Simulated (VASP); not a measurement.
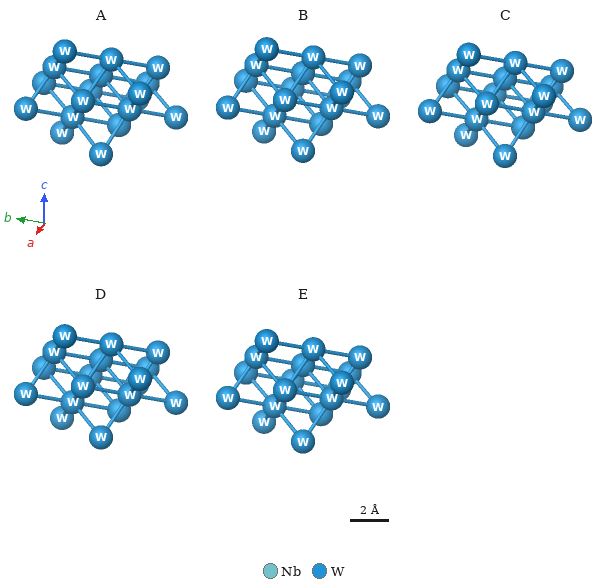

5 geometries from one relaxation of an interface cell of composition NbW, in shuffled order. A ball-and-stick model of the atoms within 5.0 Å of the atom that moves most (axes of the 3 × 3 repeat of the cell, outlined in the plane, without the vacuum), seen from a free direction.

The run lets the atoms move in a fixed cell. 1 atoms are held fixed.

Level of theory: Kohn-Sham DFT of a periodic cell, PBE, VASP PAW PBE potentials, recommended (VASP 6.6.1). Settings: plane-wave cutoff 240 eV; k-point mesh 12 × 12 × 1; occupations methfessel-paxton; smearing width 0.1 eV; no spin polarisation.

### Order the frames from highest to lowest energy.

B, A, C, D, E. They are steps 0, 5, 10, 14, 23, at +0.548 eV per cell of the calculation, +0.252 eV per cell of the calculation, +0.157 eV per cell of the calculation, +74.6 meV per cell of the calculation relative to the last. Over 23 geometry steps the energy falls by 0.548 eV per cell of the calculation. The largest force component goes from 1 to 0.013 eV/Å. The atom that moves furthest is a W atom (0.72 Å along the normal (−c)). By element the largest moves are W 0.72 Å, Nb 0.08 Å. The cell stays as it was. Some distances before and after: W–W 2.716 → 2.644 Å, W–W 3.180 → 3.119 Å, W–W 2.716 → 2.734 Å, W–W 3.180 → 3.196 Å. Bond angles that change, for instance: W–W–W 75.1° → 77.5°. It ran on 1 thread of Intel(R) Xeon(R) Platinum 8259CL CPU @ 2.50GHz (Skylake/Cascade Lake), with other jobs on the host.

Time and hardware: the PBE relaxation behind this (6 atoms in its input) took 66 min of wall time on one MPI rank of Intel Xeon Platinum 8259CL (Skylake/Cascade Lake). The command was `mpirun -np 1 vasp_std > vasp.out`. The machine was shared with other jobs, which can slow a run.
